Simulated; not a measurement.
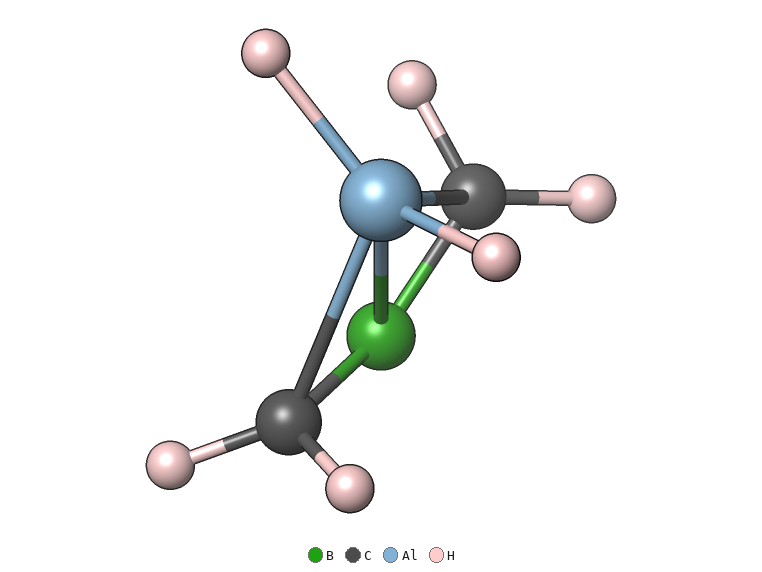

The picture shows a molecular structure as a ball-and-stick model.

The geometry was computed by an optimisation with PBE0-D4/def2-TZVP. No frequency run is at hand to confirm it as a minimum.

Give the formula.

C2H6AlB, 10 atoms: 2 carbon, 6 hydrogen, 1 aluminium and 1 boron.

Count the bonded pairs by element.

4 C–H, 2 C–B, 2 Al–H, 2 C–Al, 1 Al–B. Sticks follow a distance rule.

More results for the same structure follow; atom numbers are the same in all pictures, views and colours differ.

**Shape**

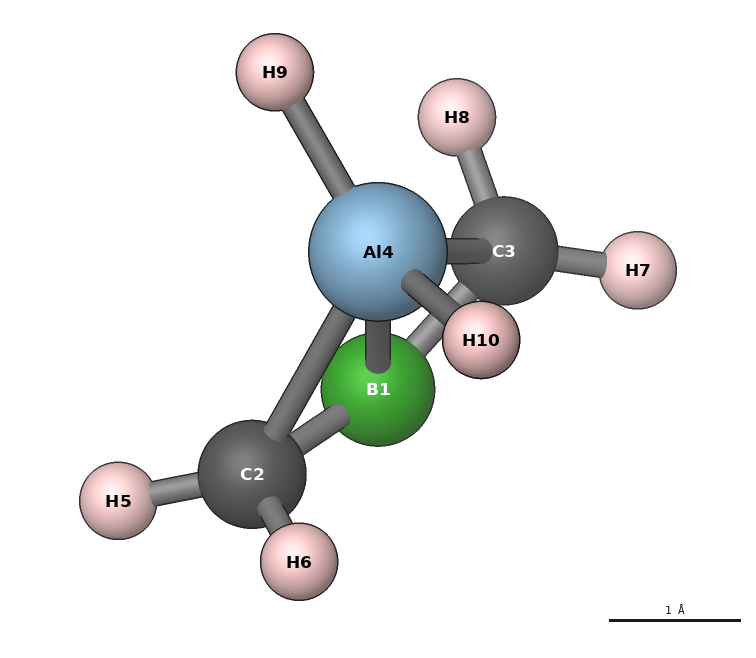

Numbered structure. No frequency run is at hand to confirm it as a minimum.

List the bonds and their lengths.

```
   bond  length (Å)
  B1–C2       1.434
  B1–C3       1.434
 B1–Al4       2.165
 C2–Al4       2.217
  C2–H5       1.084
  C2–H6       1.092
 C3–Al4       2.217
  C3–H7       1.084
  C3–H8       1.092
 Al4–H9       1.584
Al4–H10       1.584
```

**Dipole moment**

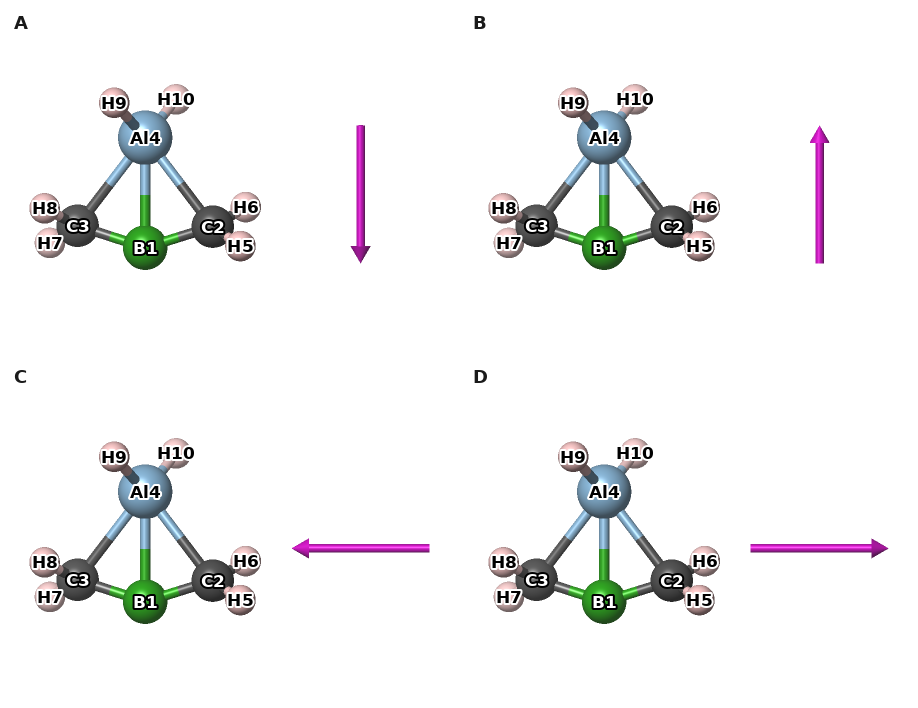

The same molecule four times, each with an arrow. No frequency run is at hand to confirm it as a minimum. Method: RKS PBE0-D4/def2-TZVP.

Which arrow points along the dipole moment, from the negative to the positive end?

A. The dipole moment is 1.38 D; it points from the side of H9, H10 to the side of B1, H5, H7 (the outermost atoms at the two ends).

**Charges**

The questions are on Mulliken charges. No frequency run is at hand to confirm it as a minimum. Method: RKS PBE0-D4/def2-TZVP.

List the Mulliken charges.

```tsv
atom	value (e)
B1	0.07
C2	−0.40
C3	−0.40
Al4	0.26
H5	0.16
H6	0.19
H7	0.16
H8	0.19
H9	−0.11
H10	−0.11
```

**Electronic properties**

No frequency run is at hand to confirm it as a minimum. Level of theory: RKS PBE-D4/def2-TZVPP.

What is the dispersion correction?

−18.0 kJ/mol.

Mulliken values depend strongly on the basis set and can even reverse the polarity of a bond.

Wall time of the runs with 10 atoms in the input: PBE-D4/def2-TZVPP, 3 s; PBE0-D4/def2-TZVP, 33 s. They ran on 2 threads of Arm Neoverse V1. Launch command: `dft run in.yaml --threads 2 --pin off --events-out ev --progress --plain --max-ram 4352MiB`. The times give a sense of scale, and aren't a controlled comparison. The hosts were shared with other jobs. The program was a development build.
